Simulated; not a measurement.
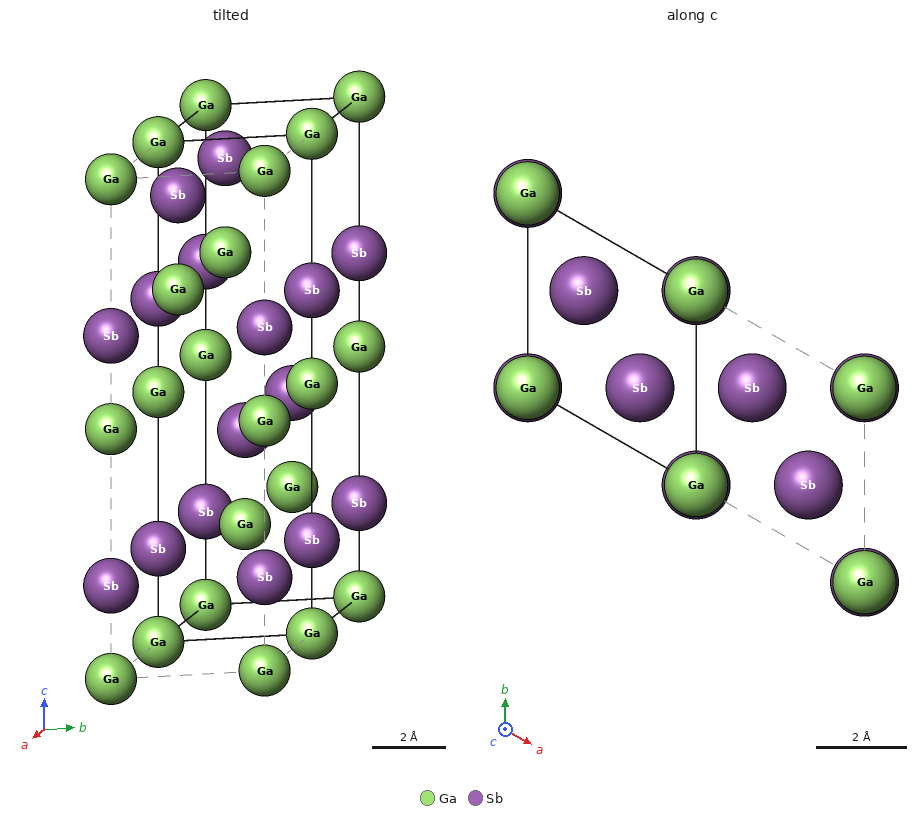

Crystal structure, spheres-only style, seen slightly off an axis and along the c axis. A block of 2×1×1 cells is shown, with one conventional unit cell in solid outline.

GaSb, space group P6_3mc (No. 186), a = 4.33 Å, b = 4.33 Å, c = 14.19 Å, α = 90.00°, β = 90.00°, γ = 120.00°.

Method: DFT, PBE with spin-orbit coupling, plane waves, PAW; E_cut = 420 eV, a 12×12×2 sampling of the Brillouin zone, Fermi-Dirac smearing of 0.02 eV, no moments seeded, so the run stays non-magnetic, spinor wavefunctions.

Question: What is the band gap, if any?

Answer: A semiconductor at this level, with a gap of 0.07 eV, direct.

Question: Give the pressure and its sign.

Answer: The computed pressure is 2.0 GPa (compressed: it would expand).

The structure comes from a structure type filled with these elements by a generator (whether the compound takes this form wasn't checked). Earlier steps of the study, as a rule a relaxation of our own, may have changed the cell and positions, so they can lie some per cent off the listed ones. It was run through an electronic-structure code as a DFT input.

Time and hardware: the run behind this (8 atoms in its input) took 11 s (wall time) on one NVIDIA H100 GPU, with 2 threads of AMD EPYC 7R13 (Zen 3). The host was shared, so the time is rough. The program was a development build.
